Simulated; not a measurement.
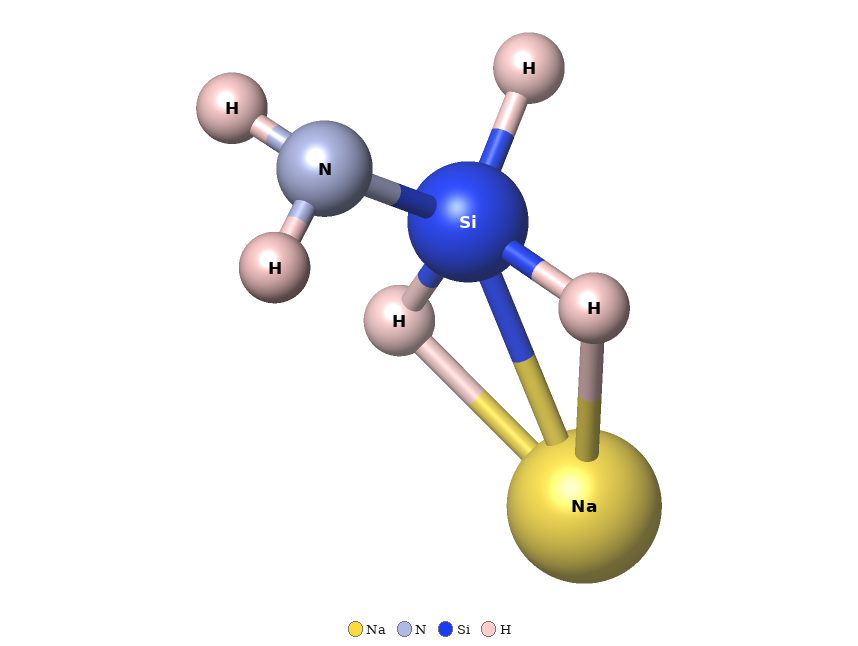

The picture shows the input geometry.

Input:

```yaml
crystal:
  periodic: [false, false, false]
  atoms:
    - {symbol: Na, position_ang: [2.356175, -2.413823, 1.073819]}
    - {symbol: N, position_ang: [-0.231963, 0.387081, -0.748651]}
    - {symbol: Si, position_ang: [0.557070, -0.344905, 0.679235]}
    - {symbol: H, position_ang: [0.072881, -0.071107, -1.604861]}
    - {symbol: H, position_ang: [0.047960, 1.359587, -0.857418]}
    - {symbol: H, position_ang: [0.034331, 0.420034, 1.836057]}
    - {symbol: H, position_ang: [2.032433, -0.286626, 0.607084]}
    - {symbol: H, position_ang: [0.065111, -1.742689, 0.710481]}
basis:
  gaussian: {orbitals: def2-SVP}
total_charge: 1
hamiltonian: {xc: pbe, dispersion: d4}
relax: {f_tol: 0.03, max_steps: 250}
```

It was started with:

```sh
dft run in.yaml --threads 2 --pin off --events-out ev --progress --plain --max-ram 4352MiB
```

Result (its end):

```
833 factors; their error is unknown
mean field -13845.78887939 eV, -508.8233563048 hartree, gradient 1.7e-5 eV, S^2 0.000000; 1 other end points of the search recorded, 0 dependent functions left out
the calculation of the forces begins
reference -13845.78895011 eV, -508.8233589037 hartree; 18, 18 occupied and 54, 54 virtual orbitals, 833 factors
Total energy: -13845.89386105 eV, -508.8272143098 hartree
Atom 0 at     3.469275    -2.018561     1.118363 Å, force    -0.006816     0.001536    -0.003106 eV/Å
Atom 1 at     0.091317     0.450430    -0.823431 Å, force    -0.002531    -0.013792    -0.017159 eV/Å
Atom 2 at     0.226093    -0.410905     0.645413 Å, force     0.014726    -0.013665     0.014115 eV/Å
Atom 3 at    -0.279865     0.043288    -1.683085 Å, force    -0.003392    -0.004405    -0.000613 eV/Å
Atom 4 at     0.336267     1.435814    -0.926082 Å, force     0.001281     0.024624     0.005061 eV/Å
Atom 5 at     0.187098     0.498127     1.833067 Å, force    -0.007848     0.000487    -0.002947 eV/Å
Atom 6 at     1.618312    -1.117566     0.832445 Å, force     0.004708    -0.003243     0.003894 eV/Å
Atom 7 at    -0.714500    -1.573075     0.699057 Å, force    -0.000128     0.008459     0.000756 eV/Å
Dipole moment:     1.697186    -0.848807     0.266899 e Å
```

Run time: the run behind this (8 atoms in its input) took 9 s (wall time) on 2 threads of AMD EPYC 9R45. The host was shared, and the program was a development build.
